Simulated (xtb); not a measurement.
**C2H6BBrSi (SMILES B[Si@@H]1C[C@@H]1Br): GFN1-xTB**

What is the energy change on altering one bond length of C2H6BBrSi at GFN1-xTB? 

The results are computed with xtb 6.7.1.

16 further runs of the same task are left out: 16 set aside as unsound or not needed.

## (1) The molecule

C2H6BBrSi has 11 atoms, charge 0, and is taken as a singlet. As SMILES, `B[Si@@H]1C[C@@H]1Br`. The shape is that of a GFN2-xTB optimisation.

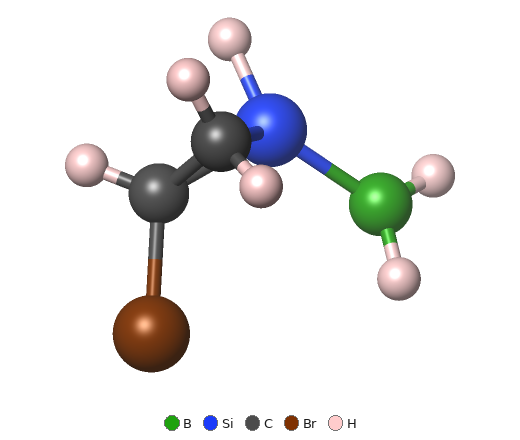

Viewed from a chosen angle; boron green, silicon blue, carbon dark grey, bromine brown, hydrogen pink.

## (2) Energy and gradient at GFN1-xTB

start.xyz

```xyz
11
start
B     -1.314400     0.501900     1.587530
Si    -0.653490    -0.584220     0.168980
C      1.221680    -0.537730    -0.261110
C      0.396330     0.205910    -1.256190
Br     0.657510     2.122500    -1.376110
H     -0.796060     1.507300     1.885960
H     -2.256150     0.171380     2.198840
H     -1.175810    -1.818720    -0.431760
H      1.869080     0.056820     0.367280
H      1.716800    -1.426430    -0.626940
H      0.334510    -0.198720    -2.256460
```

Command:

```bash
$ xtb start.xyz --gfn 1 -c 0 --grad --parallel 1 > start.out 2> xtb.err
```

Output:

```text
* xtb version 6.7.1
[...]
          :  # basis functions                  44          :
[...]
          :  # electrons                        28          :
[...]
          :  Hamiltonian                  GFN1-xTB          :
[...]
          :  net charge                          0          :
          :  unpaired electrons                  0          :
[...]
   *** convergence criteria satisfied after 12 iterations ***
[...]
         ::                     SUMMARY                     ::
         :::::::::::::::::::::::::::::::::::::::::::::::::::::
         :: total energy             -14.477638466084 Eh    ::
         :: gradient norm              0.048587956808 Eh/a0 ::
         :: HOMO-LUMO gap              1.264905268995 eV    ::
         ::.................................................::
         :: SCC energy               -14.625554215039 Eh    ::
         :: -> electrostatic           0.004946023697 Eh    ::
         :: repulsion energy           0.152311740087 Eh    ::
         :: dispersion energy         -0.004395991132 Eh    ::
         :: halogen bond corr.         0.000000000000 Eh    ::
         :: add. restraining           0.000000000000 Eh    ::
         :: total charge               0.000000000000 e     ::
         :::::::::::::::::::::::::::::::::::::::::::::::::::::
[...]
        14        2.0000           -0.3818358             -10.3903 (HOMO)
        15                         -0.3353514              -9.1254 (LUMO)
[...]
     #   Z sym  total        # sym  WBO       # sym  WBO       # sym  WBO
 ---------------------------------------------------------------------------
     1   5 B    3.263 --     2 Si   1.139     7 H    0.926     6 H    0.913
                             4 C    0.103
     2  14 Si   4.252 --     1 B    1.139     3 C    0.949     4 C    0.921
                             8 H    0.909
     3   6 C    3.958 --     4 C    0.980     9 H    0.949     2 Si   0.949
                            10 H    0.939
     4   6 C    3.916 --     3 C    0.980    11 H    0.955     5 Br   0.938
                             2 Si   0.921     1 B    0.103
     5  35 Br   1.105 --     4 C    0.938
     6   1 H    1.000 --     1 B    0.913
     7   1 H    0.997 --     1 B    0.926
     8   1 H    0.995 --     2 Si   0.909
     9   1 H    1.009 --     3 C    0.949
[...]
          | TOTAL ENERGY              -14.477638466084 Eh   |
          | GRADIENT NORM               0.048587956808 Eh/α |
          | HOMO-LUMO GAP               1.264905268995 eV   |
           -------------------------------------------------
[...]
```

Standard error:

```text
normal termination of xtb
```

Run time: 0.038 s. Hardware: 1 thread of Intel Xeon 6975P-C (Granite Rapids), shared host.

## (3) The distorted shape at the same level

geom.xyz

```xyz
11

B     -1.05322800     1.11917900     1.88791400
Si    -0.39231800     0.03305900     0.46936400
C      1.48285200     0.07954900     0.03927400
C      0.65750200     0.82318900    -0.95580600
Br     0.91868200     2.73977900    -1.07572600
H     -0.53488800     2.12457900     2.18634400
H     -1.99497800     0.78865900     2.49922400
H     -1.17581000    -1.81872000    -0.43176000
H      2.13025200     0.67409900     0.66766400
H      1.97797200    -0.80915100    -0.32655600
H      0.59568200     0.41855900    -1.95607600
```

Command:

```bash
$ xtb geom.xyz -u 0 --json --gfn 1 --grad | tee run.log
```

Output:

```text
* xtb version 6.7.1
[...]
          :  # basis functions                  44          :
[...]
          :  # electrons                        28          :
[...]
          :  Hamiltonian                  GFN1-xTB          :
[...]
          :  net charge                          0          :
          :  unpaired electrons                  0          :
[...]
   *** convergence criteria satisfied after 13 iterations ***
[...]
         ::                     SUMMARY                     ::
         :::::::::::::::::::::::::::::::::::::::::::::::::::::
         :: total energy             -14.410683372538 Eh    ::
         :: gradient norm              0.093699694394 Eh/a0 ::
         :: HOMO-LUMO gap              1.260274139152 eV    ::
         ::.................................................::
         :: SCC energy               -14.549811197403 Eh    ::
         :: -> electrostatic           0.006679632513 Eh    ::
         :: repulsion energy           0.143919438136 Eh    ::
         :: dispersion energy         -0.004791613271 Eh    ::
         :: halogen bond corr.         0.000000000000 Eh    ::
         :: add. restraining           0.000000000000 Eh    ::
         :: total charge               0.000000000000 e     ::
         :::::::::::::::::::::::::::::::::::::::::::::::::::::
[...]
        14        2.0000           -0.3832598             -10.4290 (HOMO)
        15                         -0.3369456              -9.1688 (LUMO)
[...]
     #   Z sym  total        # sym  WBO       # sym  WBO       # sym  WBO
 ---------------------------------------------------------------------------
     1   5 B    3.272 --     2 Si   1.093     7 H    0.931     6 H    0.909
                             4 C    0.116     3 C    0.113
     2  14 Si   4.080 --     1 B    1.093     3 C    0.929     4 C    0.901
                             8 H    0.834
     3   6 C    3.963 --     4 C    0.979     9 H    0.951    10 H    0.940
                             2 Si   0.929     1 B    0.113
     4   6 C    3.920 --     3 C    0.979    11 H    0.955     5 Br   0.939
                             2 Si   0.901     1 B    0.116
     5  35 Br   1.108 --     4 C    0.939
     6   1 H    1.001 --     1 B    0.909
     7   1 H    0.998 --     1 B    0.931
     8   1 H    0.980 --     2 Si   0.834
     9   1 H    1.009 --     3 C    0.951
[...]
          | TOTAL ENERGY              -14.410683372538 Eh   |
          | GRADIENT NORM               0.093699694394 Eh/α |
          | HOMO-LUMO GAP               1.260274139152 eV   |
           -------------------------------------------------
[...]
```

Standard error:

```text
normal termination of xtb
```

Run time: 0.034 s. Hardware: 1 thread of Intel Xeon 6975P-C (Granite Rapids), shared host.

## (4) Results

At GFN1-xTB:

| quantity | value |
| --- | --- |
| first shape: total energy | -14.47764 Eh |
| first shape: dipole moment | 2.11 D |
| first shape: HOMO energy | -10.39 eV |
| first shape: LUMO energy | -9.13 eV |
| first shape: HOMO–LUMO gap | 1.26 eV |
| first shape: dispersion energy | -11.54 kJ/mol |
| first shape: largest force on an atom | 1.403 eV/Å |
| distorted shape: total energy | -14.41068 Eh |
| distorted shape: dipole moment | 1.50 D |
| distorted shape: HOMO energy | -10.43 eV |
| distorted shape: LUMO energy | -9.17 eV |
| distorted shape: HOMO–LUMO gap | 1.26 eV |
| distorted shape: dispersion energy | -12.58 kJ/mol |
| distorted shape: largest force on an atom | 3.151 eV/Å |
| energy change with the Si2–H8 bond stretched from 1.469 to 2.203 Å | 1.822 eV |

With the Si2–H8 bond stretched from 1.469 to 2.203 Å the energy rises by 1.82 eV (176 kJ/mol). The first shape isn't relaxed at this level, so the change isn't measured from a minimum. The largest force (first shape) is 1.40 eV/Å: the shape isn't a stationary point for this species at this level. Mulliken charges (first shape) run from -0.14 on C3 to +0.13 on B1.
